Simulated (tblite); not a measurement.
## Relaxed scan of C₂H₉OSi (charge +1)

- system: C₂H₉OSi, charge +1
- method: GFN2-xTB relaxed scan under a harmonic restraint, gas phase (tblite 0.8.0)

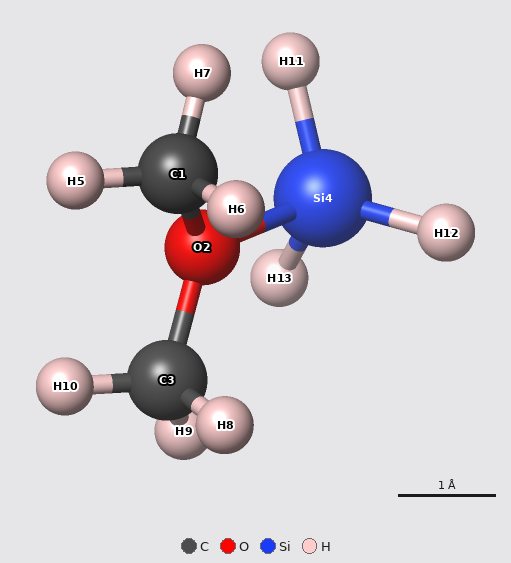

Figure 1. The input geometry (ball-and-stick view, seen at a tilt; atoms are numbered from 1 in the order of the input). Bond lengths as drawn: C–H 1.09 Å, C–O 1.43 Å, H–Si 1.45 to 1.46 Å and O–Si 1.81 Å.

The input
```
{"job": {"xc": "GFN2-xTB", "basis": "xTB", "coordinate": [["t", [3, 0, 2, 1], 0.3333333333333333], ["t", [0, 2, 3, 1], 0.3333333333333333], ["t", [2, 3, 0, 1], 0.3333333333333333]], "kind": "drive"}, "charge": 1, "multiplicity": 1}
C      1.390507    -0.160487    -0.344027
O      0.069039    -0.049917     0.194360
C     -0.651928    -1.282021     0.092090
Si    -0.784652     1.540684     0.288969
H      1.930676    -0.947919     0.183693
H      1.353554    -0.395247    -1.409088
H      1.908341     0.783985    -0.200247
H     -0.779919    -1.567290    -0.953405
H     -1.627569    -1.157411     0.554089
H     -0.104731    -2.065304     0.618739
H      0.328267     2.333251     0.786010
H     -1.225244     1.810232    -1.074193
H     -1.810728     1.157932     1.245283
```

The first line tells a small driver script what to run in tblite; the rest is the geometry in Å.

Machine: 1 CPU thread, shared host.

Run as:
```bash
OMP_NUM_THREADS=1 python <driver script> task.json out
```

Output
```
point  coordinate     E/eV
  0    -11.300     -387.88270
  1     -7.800     -387.87616
  2     -4.000     -387.87251
  3     -0.400     -387.86420
  4      3.500     -387.85913
  5      7.100     -387.85145
  6     10.900     -387.84682
  7     14.400     -387.83850
```

Key numbers

| quantity | value |
| --- | --- |
| outcome | converged |
| peak memory | 0.19 GiB |

The tblite run behind this (13 atoms in its input) needed 0.39 s on one thread of AMD EPYC 9R45. The machine was shared with other jobs, which can slow a run.
